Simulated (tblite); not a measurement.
# C5H6BS2: geometry relaxation (part 2 of 2)

C5H6BS2, multiplicity 2, SMILES CBSc1[c]ccs1; GFN2-xTB geometry optimisation, gas phase (tblite 0.8.0). It belongs to a series of runs on one base structure; here: H removed from aryl C.

Geometry of the input (Å):
```
C  3.4184  0.0907  0.4347
B  1.8494  0.2088  0.6719
S  0.7349  -1.2990  0.8274
C  -0.9835  -0.8137  0.4979
C  -1.4060  0.4123  0.2182
C  -2.7031  0.6565  -0.0098
C  -3.5571  -0.3860  0.0789
S  -2.4307  -1.6525  0.4812
H  3.6905  -0.7455  -0.2697
H  4.0016  -0.0540  1.3589
H  3.7563  1.0357  -0.0460
H  1.3360  1.2254  0.3271
H  -3.0830  1.6805  -0.2458
H  -4.6244  -0.3598  -0.0672
```

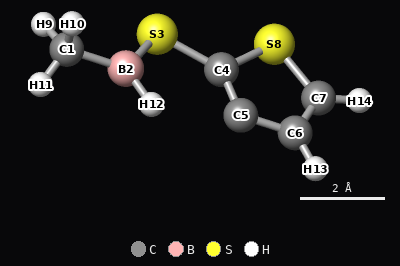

The geometry at step 73 of the log (ball-and-stick view, seen at a tilt; atoms are numbered from 1 in the order of the input).

### Trajectory as extended XYZ, continued
```
14
Properties=species:S:1:pos:R:3:forces:R:3 step=43 energy=-581.70274
C     3.3190    0.0415    0.4720   -0.0130   0.0000   0.0010
B     1.7583    0.1986    0.3557    0.0020  -0.0060  -0.0150
S     0.7453   -1.2459    0.5272    0.0010  -0.0300  -0.0200
C    -0.8759   -0.6038    0.3387    0.0330  -0.0070  -0.0060
C    -1.3402    0.6218    0.1056    0.0110  -0.0020   0.0190
C    -2.7256    0.7885    0.0215   -0.0110  -0.0060   0.0030
C    -3.3575   -0.4034    0.1971    0.0040  -0.0150   0.0050
S    -2.2612   -1.7139    0.4577    0.0010  -0.0050   0.0270
H     3.6844   -0.8530   -0.0305    0.0060   0.0030   0.0080
H     3.6063   -0.0667    1.5193    0.0040   0.0200  -0.0090
H     3.8640    0.8965    0.0795   -0.0030  -0.0110   0.0080
H     1.2141    1.2183    0.1733    0.0050   0.0120   0.0080
H    -3.2212    1.7227   -0.1553   -0.0120   0.0450  -0.0080
H    -4.4106   -0.6016    0.1958   -0.0270  -0.0010  -0.0200
14
Properties=species:S:1:pos:R:3:forces:R:3 step=46 energy=-581.70332
C     3.3180    0.0416    0.4741    0.0110  -0.0070  -0.0080
B     1.7592    0.1986    0.3490   -0.0170  -0.0090  -0.0100
S     0.7468   -1.2484    0.5096    0.0130  -0.0160   0.0000
C    -0.8744   -0.6034    0.3386   -0.0030   0.0000  -0.0250
C    -1.3399    0.6219    0.1053   -0.0270  -0.0090   0.0190
C    -2.7264    0.7883    0.0232   -0.0130   0.0110   0.0060
C    -3.3579   -0.4043    0.1993   -0.0120   0.0140   0.0050
S    -2.2605   -1.7136    0.4649    0.0010   0.0100   0.0050
H     3.6868   -0.8546   -0.0215    0.0070  -0.0180  -0.0060
H     3.6010   -0.0623    1.5223   -0.0010   0.0210   0.0170
H     3.8669    0.8935    0.0816    0.0000   0.0120  -0.0030
H     1.2162    1.2193    0.1685    0.0010   0.0080   0.0130
H    -3.2239    1.7244   -0.1508    0.0230  -0.0180  -0.0060
H    -4.4124   -0.6017    0.1938    0.0180   0.0000  -0.0070
14
Properties=species:S:1:pos:R:3:forces:R:3 step=49 energy=-581.70364
C     3.3189    0.0411    0.4737    0.0010  -0.0010  -0.0030
B     1.7587    0.1952    0.3471    0.0120   0.0020   0.0050
S     0.7466   -1.2523    0.5048   -0.0050   0.0150  -0.0040
C    -0.8744   -0.6033    0.3382   -0.0110  -0.0090  -0.0100
C    -1.3420    0.6218    0.1088    0.0090   0.0020   0.0050
C    -2.7281    0.7889    0.0240    0.0120  -0.0010   0.0100
C    -3.3594   -0.4036    0.1995    0.0020   0.0020   0.0080
S    -2.2615   -1.7118    0.4697   -0.0090  -0.0040  -0.0090
H     3.6903   -0.8553   -0.0207    0.0060  -0.0020   0.0070
H     3.6028   -0.0576    1.5229   -0.0140   0.0110  -0.0060
H     3.8650    0.8950    0.0804   -0.0040  -0.0030  -0.0090
H     1.2175    1.2185    0.1719   -0.0010  -0.0100   0.0120
H    -3.2222    1.7257   -0.1517    0.0020  -0.0020  -0.0090
H    -4.4130   -0.6026    0.1892   -0.0010  -0.0010   0.0020
14
Properties=species:S:1:pos:R:3:forces:R:3 step=52 energy=-581.70383
C     3.3199    0.0403    0.4742   -0.0020   0.0060  -0.0030
B     1.7604    0.1947    0.3430    0.0020   0.0000   0.0050
S     0.7468   -1.2515    0.4963   -0.0100  -0.0140  -0.0030
C    -0.8755   -0.6044    0.3320    0.0100  -0.0030   0.0120
C    -1.3427    0.6221    0.1095    0.0110  -0.0010  -0.0070
C    -2.7286    0.7894    0.0272    0.0000  -0.0020   0.0000
C    -3.3602   -0.4028    0.2032    0.0050  -0.0040   0.0010
S    -2.2626   -1.7117    0.4692    0.0020  -0.0100  -0.0120
H     3.6944   -0.8580   -0.0144    0.0040   0.0020   0.0130
H     3.5972   -0.0518    1.5258   -0.0050   0.0040  -0.0060
H     3.8665    0.8935    0.0803    0.0000  -0.0060  -0.0120
H     1.2192    1.2178    0.1708   -0.0030   0.0070   0.0090
H    -3.2222    1.7255   -0.1510   -0.0060   0.0130  -0.0020
H    -4.4133   -0.6036    0.1917   -0.0090   0.0070   0.0060
14
Properties=species:S:1:pos:R:3:forces:R:3 step=55 energy=-581.70399
C     3.3193    0.0406    0.4737   -0.0050  -0.0010  -0.0010
B     1.7606    0.1953    0.3403   -0.0210  -0.0080  -0.0030
S     0.7471   -1.2528    0.4877    0.0160  -0.0080   0.0010
C    -0.8750   -0.6058    0.3300   -0.0040   0.0060   0.0060
C    -1.3413    0.6214    0.1096   -0.0160  -0.0060  -0.0080
C    -2.7277    0.7898    0.0297   -0.0030   0.0020  -0.0080
C    -3.3596   -0.4025    0.2061   -0.0060   0.0040  -0.0090
S    -2.2628   -1.7131    0.4682    0.0070   0.0090  -0.0120
H     3.6962   -0.8605   -0.0073    0.0000  -0.0040   0.0040
H     3.5905   -0.0466    1.5269    0.0080   0.0090   0.0100
H     3.8684    0.8911    0.0782    0.0020   0.0030  -0.0130
H     1.2188    1.2192    0.1723    0.0010  -0.0010   0.0110
H    -3.2220    1.7262   -0.1507    0.0120  -0.0150   0.0110
H    -4.4133   -0.6029    0.1933    0.0090   0.0100   0.0110
14
Properties=species:S:1:pos:R:3:forces:R:3 step=58 energy=-581.70431
C     3.3191    0.0414    0.4717    0.0000  -0.0080   0.0060
B     1.7593    0.1907    0.3396    0.0030   0.0020  -0.0020
S     0.7464   -1.2589    0.4788    0.0110   0.0150  -0.0010
C    -0.8756   -0.6079    0.3300   -0.0020  -0.0040  -0.0150
C    -1.3412    0.6195    0.1095    0.0050   0.0010  -0.0030
C    -2.7272    0.7903    0.0317    0.0070  -0.0020  -0.0130
C    -3.3606   -0.4011    0.2078    0.0010  -0.0010  -0.0190
S    -2.2646   -1.7142    0.4620   -0.0020   0.0040   0.0080
H     3.7038   -0.8629    0.0036   -0.0150  -0.0130  -0.0070
H     3.5872   -0.0328    1.5268    0.0140   0.0210   0.0110
H     3.8664    0.8896    0.0675   -0.0130  -0.0020  -0.0020
H     1.2195    1.2179    0.1843   -0.0100  -0.0130   0.0070
H    -3.2189    1.7270   -0.1513    0.0010  -0.0020   0.0210
H    -4.4145   -0.5989    0.1958    0.0010   0.0020   0.0090
14
Properties=species:S:1:pos:R:3:forces:R:3 step=61 energy=-581.70479
C     3.3193    0.0411    0.4705    0.0120   0.0050   0.0130
B     1.7585    0.1850    0.3396    0.0330   0.0140   0.0210
S     0.7474   -1.2643    0.4695   -0.0370  -0.0120  -0.0060
C    -0.8765   -0.6119    0.3268    0.0220  -0.0070  -0.0240
C    -1.3401    0.6167    0.1085    0.0290   0.0020  -0.0060
C    -2.7252    0.7901    0.0310    0.0070  -0.0020  -0.0010
C    -3.3619   -0.3996    0.2048    0.0160  -0.0090  -0.0040
S    -2.2677   -1.7149    0.4551   -0.0040  -0.0190   0.0170
H     3.7096   -0.8682    0.0157   -0.0250   0.0030   0.0150
H     3.5880   -0.0105    1.5280    0.0080   0.0090  -0.0270
H     3.8604    0.8873    0.0525   -0.0150  -0.0190   0.0020
H     1.2181    1.2134    0.2021   -0.0210   0.0080  -0.0060
H    -3.2141    1.7278   -0.1474   -0.0190   0.0340   0.0110
H    -4.4164   -0.5925    0.2012   -0.0070  -0.0080  -0.0040
14
Properties=species:S:1:pos:R:3:forces:R:3 step=64 energy=-581.70570
C     3.3162    0.0414    0.4696   -0.0090   0.0140   0.0010
B     1.7565    0.1819    0.3389   -0.0260  -0.0070   0.0420
S     0.7500   -1.2740    0.4415   -0.0080  -0.0190  -0.0040
C    -0.8737   -0.6211    0.3170   -0.0100   0.0040  -0.0340
C    -1.3320    0.6107    0.1054   -0.0180  -0.0010  -0.0190
C    -2.7170    0.7902    0.0305   -0.0050   0.0100   0.0210
C    -3.3584   -0.3979    0.2001    0.0030   0.0100   0.0290
S    -2.2702   -1.7192    0.4481    0.0110   0.0100  -0.0010
H     3.7080   -0.8816    0.0448   -0.0190   0.0140   0.0320
H     3.5808    0.0323    1.5290    0.0280  -0.0110  -0.0180
H     3.8526    0.8761    0.0253    0.0140  -0.0030  -0.0170
H     1.2078    1.2105    0.2330    0.0010   0.0000  -0.0150
H    -3.2058    1.7318   -0.1356    0.0130  -0.0040   0.0030
H    -4.4155   -0.5816    0.2103    0.0250  -0.0160  -0.0210
14
Properties=species:S:1:pos:R:3:forces:R:3 step=67 energy=-581.70763
C     3.3101    0.0447    0.4775    0.0080  -0.0320   0.0360
B     1.7515    0.1726    0.3343   -0.0790  -0.0380   0.0120
S     0.7508   -1.2961    0.3582    0.0920   0.0580  -0.0010
C    -0.8695   -0.6363    0.2651   -0.0560   0.0220   0.0000
C    -1.3225    0.6021    0.0815   -0.0530   0.0020  -0.0300
C    -2.7082    0.7939    0.0410    0.0040   0.0050   0.0220
C    -3.3526   -0.3931    0.2092   -0.0240   0.0190   0.0590
S    -2.2705   -1.7258    0.4241    0.0090   0.0480  -0.0390
H     3.7117   -0.9100    0.1390   -0.0400   0.0470   0.0100
H     3.5616    0.1279    1.5375    0.0410   0.0090  -0.0250
H     3.8493    0.8430   -0.0280   -0.0070  -0.0190  -0.0040
H     1.1948    1.2029    0.2703    0.0280  -0.0470  -0.0090
H    -3.1962    1.7423   -0.0977    0.0460  -0.0580  -0.0030
H    -4.4108   -0.5686    0.2458    0.0310  -0.0160  -0.0280
14
Properties=species:S:1:pos:R:3:forces:R:3 step=70 energy=-581.71000
C     3.3084    0.0476    0.4828   -0.0140  -0.0500   0.0620
B     1.7460    0.1573    0.3491    0.0520   0.0320  -0.0040
S     0.7512   -1.3076    0.3319   -0.0330  -0.0130  -0.0160
C    -0.8725   -0.6440    0.2376    0.0410   0.0010   0.0270
C    -1.3211    0.5976    0.0648    0.0140   0.0030  -0.0150
C    -2.7046    0.7962    0.0452   -0.0060  -0.0120   0.0160
C    -3.3542   -0.3874    0.2142    0.0050  -0.0060   0.0440
S    -2.2753   -1.7254    0.4020    0.0060  -0.0180  -0.0210
H     3.7146   -0.9168    0.1845   -0.0240   0.0010  -0.0160
H     3.5789    0.1858    1.5317    0.0160   0.0130  -0.0030
H     3.8333    0.8253   -0.0669   -0.0130   0.0010  -0.0270
H     1.1908    1.1860    0.3025   -0.0230   0.0240  -0.0060
H    -3.1851    1.7468   -0.0801   -0.0130   0.0300  -0.0170
H    -4.4110   -0.5620    0.2587   -0.0080  -0.0060  -0.0240
14
Properties=species:S:1:pos:R:3:forces:R:3 step=73 energy=-581.71158
C     3.2999    0.0497    0.4877    0.0320   0.0330  -0.0260
B     1.7383    0.1534    0.3664   -0.0110   0.0060  -0.0070
S     0.7543   -1.3199    0.3038   -0.0060   0.0250  -0.0080
C    -0.8678   -0.6542    0.2241    0.0060   0.0120   0.0060
C    -1.3105    0.5903    0.0540    0.0060  -0.0020   0.0130
C    -2.6930    0.7976    0.0494   -0.0010   0.0060   0.0080
C    -3.3476   -0.3831    0.2196    0.0050   0.0000   0.0000
S    -2.2752   -1.7288    0.3882    0.0060  -0.0150  -0.0100
H     3.6970   -0.9267    0.2205    0.0100  -0.0130   0.0060
H     3.5911    0.2413    1.5216    0.0230  -0.0010   0.0030
H     3.8132    0.8025   -0.1115   -0.0430  -0.0530   0.0280
H     1.1717    1.1778    0.3476   -0.0020   0.0100  -0.0010
H    -3.1672    1.7534   -0.0688   -0.0090  -0.0050  -0.0140
H    -4.4051   -0.5540    0.2552   -0.0160  -0.0050   0.0010
14
Properties=species:S:1:pos:R:3:forces:R:3 step=77 energy=-581.71216
C     3.2992    0.0495    0.4922   -0.0220  -0.0320   0.0210
B     1.7364    0.1500    0.3722    0.0040   0.0110   0.0100
S     0.7541   -1.3219    0.2832    0.0120  -0.0050  -0.0010
C    -0.8671   -0.6562    0.2136   -0.0080  -0.0060  -0.0020
C    -1.3084    0.5892    0.0499   -0.0040   0.0110   0.0180
C    -2.6904    0.7985    0.0543   -0.0190  -0.0010  -0.0060
C    -3.3468   -0.3816    0.2225   -0.0060  -0.0090  -0.0120
S    -2.2757   -1.7311    0.3755    0.0040   0.0090   0.0000
H     3.6984   -0.9323    0.2479   -0.0040  -0.0060   0.0030
H     3.6023    0.2720    1.5166    0.0020   0.0030  -0.0070
H     3.7995    0.7855   -0.1327    0.0260   0.0180  -0.0260
H     1.1672    1.1738    0.3657    0.0100   0.0050   0.0020
H    -3.1638    1.7545   -0.0633   -0.0120   0.0050  -0.0010
H    -4.4055   -0.5503    0.2602    0.0150  -0.0030   0.0020
14
Properties=species:S:1:pos:R:3:forces:R:3 step=80 energy=-581.71239
C     3.2967    0.0486    0.4946    0.0110   0.0100  -0.0080
B     1.7337    0.1488    0.3801    0.0070  -0.0040   0.0020
S     0.7555   -1.3242    0.2694   -0.0030   0.0020   0.0040
C    -0.8666   -0.6588    0.2056    0.0000   0.0080   0.0060
C    -1.3067    0.5884    0.0505   -0.0040   0.0030   0.0030
C    -2.6885    0.7991    0.0557   -0.0020   0.0030  -0.0060
C    -3.3452   -0.3814    0.2196    0.0000   0.0020   0.0030
S    -2.2753   -1.7321    0.3680   -0.0020  -0.0010  -0.0050
H     3.6963   -0.9373    0.2685   -0.0130  -0.0050  -0.0060
H     3.6106    0.2954    1.5098   -0.0040   0.0090   0.0040
H     3.7903    0.7727   -0.1520    0.0130  -0.0150  -0.0030
H     1.1626    1.1716    0.3835    0.0150   0.0030   0.0070
H    -3.1604    1.7564   -0.0590   -0.0140  -0.0020   0.0040
H    -4.4035   -0.5476    0.2635   -0.0050  -0.0130  -0.0070
14
Properties=species:S:1:pos:R:3:forces:R:3 step=83 energy=-581.71279
C     3.2979    0.0473    0.4958    0.0190   0.0150  -0.0340
B     1.7352    0.1488    0.3861    0.0010   0.0070  -0.0120
S     0.7562   -1.3230    0.2650   -0.0290   0.0250   0.0090
C    -0.8672   -0.6566    0.2039    0.0140   0.0180   0.0080
C    -1.3088    0.5913    0.0557   -0.0090  -0.0060  -0.0220
C    -2.6914    0.8003    0.0546    0.0040  -0.0050   0.0260
C    -3.3457   -0.3818    0.2174   -0.0040  -0.0020  -0.0080
S    -2.2748   -1.7317    0.3609    0.0080  -0.0030   0.0030
H     3.6922   -0.9424    0.2775    0.0020  -0.0110   0.0150
H     3.6170    0.3093    1.5052    0.0050  -0.0060   0.0070
H     3.7911    0.7605   -0.1641   -0.0030  -0.0170   0.0060
H     1.1678    1.1734    0.3942    0.0020   0.0010   0.0110
H    -3.1668    1.7566   -0.0575    0.0050  -0.0140   0.0060
H    -4.4031   -0.5524    0.2633   -0.0150  -0.0020  -0.0150
14
Properties=species:S:1:pos:R:3:forces:R:3 step=86 energy=-581.71349
C     3.3023    0.0444    0.4988   -0.0110  -0.0360   0.0010
B     1.7395    0.1540    0.3902    0.0060   0.0110  -0.0140
S     0.7543   -1.3119    0.2466    0.0290   0.0070   0.0270
C    -0.8680   -0.6477    0.2004   -0.0100   0.0050  -0.0080
C    -1.3156    0.5985    0.0623   -0.0120   0.0100  -0.0350
C    -2.6990    0.8000    0.0603   -0.0200  -0.0100   0.0230
C    -3.3484   -0.3860    0.2147   -0.0080  -0.0150  -0.0060
S    -2.2711   -1.7322    0.3462    0.0100   0.0070   0.0150
H     3.6849   -0.9551    0.3068    0.0150  -0.0210   0.0210
H     3.6290    0.3335    1.4993    0.0010  -0.0040  -0.0350
H     3.7967    0.7291   -0.1878    0.0140   0.0230   0.0020
H     1.1809    1.1823    0.4092   -0.0190   0.0110   0.0140
H    -3.1811    1.7525   -0.0519    0.0060   0.0080   0.0200
H    -4.4052   -0.5619    0.2628    0.0000   0.0030  -0.0250
14
Properties=species:S:1:pos:R:3:forces:R:3 step=89 energy=-581.71486
C     3.3099    0.0343    0.5003   -0.0100  -0.0270   0.0230
B     1.7489    0.1729    0.3933    0.0170   0.0150  -0.0040
S     0.7549   -1.2844    0.2363    0.0370  -0.0230   0.0260
C    -0.8689   -0.6270    0.1979   -0.0230  -0.0040  -0.0160
C    -1.3328    0.6135    0.0670    0.0010   0.0160   0.0000
C    -2.7185    0.7978    0.0723   -0.0130  -0.0040  -0.0470
C    -3.3541   -0.3979    0.2065    0.0000  -0.0030   0.0290
S    -2.2592   -1.7305    0.3320   -0.0090   0.0020   0.0050
H     3.6655   -0.9815    0.3443    0.0270  -0.0070   0.0040
H     3.6531    0.3532    1.4858   -0.0150  -0.0050  -0.0200
H     3.8172    0.6820   -0.2124    0.0090   0.0140  -0.0220
H     1.2020    1.2068    0.4224   -0.0160   0.0150   0.0110
H    -3.2096    1.7455   -0.0384   -0.0090   0.0150   0.0340
H    -4.4091   -0.5854    0.2505    0.0040  -0.0040  -0.0220
14
Properties=species:S:1:pos:R:3:forces:R:3 step=92 energy=-581.71559
C     3.3142    0.0302    0.4957    0.0150   0.0240  -0.0110
B     1.7534    0.1760    0.4004   -0.0170   0.0090   0.0020
S     0.7552   -1.2804    0.2543   -0.0230   0.0240   0.0030
C    -0.8709   -0.6212    0.2022    0.0140  -0.0070  -0.0010
C    -1.3386    0.6183    0.0700    0.0070  -0.0180   0.0030
C    -2.7256    0.7975    0.0681    0.0070   0.0060  -0.0140
C    -3.3574   -0.4003    0.2019    0.0030   0.0100   0.0060
S    -2.2586   -1.7289    0.3299   -0.0010  -0.0030   0.0050
H     3.6651   -0.9881    0.3429    0.0250   0.0150   0.0010
H     3.6650    0.3557    1.4756   -0.0060  -0.0150   0.0120
H     3.8201    0.6761   -0.2222   -0.0190  -0.0360  -0.0050
H     1.2078    1.2112    0.4370    0.0030  -0.0030  -0.0020
H    -3.2187    1.7455   -0.0350   -0.0060  -0.0030   0.0150
H    -4.4118   -0.5920    0.2372   -0.0020  -0.0040  -0.0130
14
Properties=species:S:1:pos:R:3:forces:R:3 step=95 energy=-581.71600
C     3.3170    0.0288    0.4921    0.0050   0.0040   0.0090
B     1.7548    0.1781    0.4118   -0.0030  -0.0080   0.0040
S     0.7532   -1.2754    0.2607    0.0110  -0.0010   0.0040
C    -0.8722   -0.6184    0.2090   -0.0050  -0.0050   0.0000
C    -1.3415    0.6202    0.0777    0.0020   0.0000  -0.0090
C    -2.7287    0.7972    0.0653    0.0020   0.0050   0.0230
C    -3.3595   -0.4013    0.1967    0.0020   0.0020  -0.0170
S    -2.2593   -1.7287    0.3281   -0.0030   0.0000   0.0030
H     3.6674   -0.9913    0.3495    0.0020   0.0110  -0.0070
H     3.6814    0.3657    1.4636   -0.0080   0.0030  -0.0100
H     3.8128    0.6616   -0.2439   -0.0070  -0.0160   0.0050
H     1.2114    1.2135    0.4610    0.0030   0.0050  -0.0050
H    -3.2234    1.7446   -0.0333   -0.0040   0.0040   0.0010
H    -4.4140   -0.5950    0.2195    0.0030  -0.0030  -0.0020
14
Properties=species:S:1:pos:R:3:forces:R:3 step=98 energy=-581.71611
C     3.3171    0.0283    0.4925    0.0050  -0.0030   0.0050
B     1.7543    0.1784    0.4212    0.0050   0.0030  -0.0060
S     0.7536   -1.2740    0.2604   -0.0010  -0.0070   0.0060
C    -0.8726   -0.6180    0.2093    0.0000   0.0030   0.0020
C    -1.3419    0.6208    0.0797    0.0000   0.0010   0.0000
C    -2.7291    0.7980    0.0676    0.0010  -0.0010   0.0000
C    -3.3594   -0.4015    0.1920    0.0000  -0.0020  -0.0020
S    -2.2593   -1.7288    0.3247   -0.0020   0.0020  -0.0040
H     3.6656   -0.9936    0.3572   -0.0040   0.0070   0.0020
H     3.6927    0.3773    1.4551   -0.0100   0.0040  -0.0120
H     3.8055    0.6497   -0.2579   -0.0040  -0.0030   0.0050
H     1.2114    1.2143    0.4750    0.0060  -0.0030   0.0000
H    -3.2250    1.7450   -0.0316    0.0030   0.0000   0.0060
H    -4.4137   -0.5964    0.2127    0.0010   0.0000  -0.0010
14
Properties=species:S:1:pos:R:3:forces:R:3 step=101 energy=-581.71616
C     3.3169    0.0287    0.4919    0.0030  -0.0010  -0.0040
B     1.7539    0.1760    0.4229   -0.0030  -0.0050  -0.0010
S     0.7533   -1.2771    0.2620   -0.0040   0.0080   0.0000
C    -0.8726   -0.6196    0.2088    0.0000   0.0000   0.0030
C    -1.3406    0.6198    0.0790   -0.0010  -0.0020   0.0060
C    -2.7277    0.7985    0.0677    0.0000  -0.0020  -0.0040
C    -3.3595   -0.4005    0.1906    0.0010   0.0000   0.0020
S    -2.2608   -1.7289    0.3225    0.0050  -0.0020  -0.0030
H     3.6681   -0.9925    0.3593   -0.0040   0.0060   0.0050
H     3.6924    0.3835    1.4521   -0.0020   0.0010  -0.0070
H     3.8015    0.6486   -0.2623   -0.0020  -0.0030   0.0070
H     1.2112    1.2116    0.4815    0.0010  -0.0030  -0.0050
H    -3.2229    1.7460   -0.0304    0.0050   0.0000   0.0050
H    -4.4139   -0.5947    0.2122    0.0010   0.0030  -0.0040
```

### Results in brief

| quantity | value |
| --- | --- |
| outcome | converged |
| total energy | −581.7162 eV |
| hardware | 1 CPU thread, shared host |
| wall time | 0.56 s |
| peak memory | 0.18 GiB |

Hardware: one thread of Arm Neoverse V2. The machine was shared with other jobs.
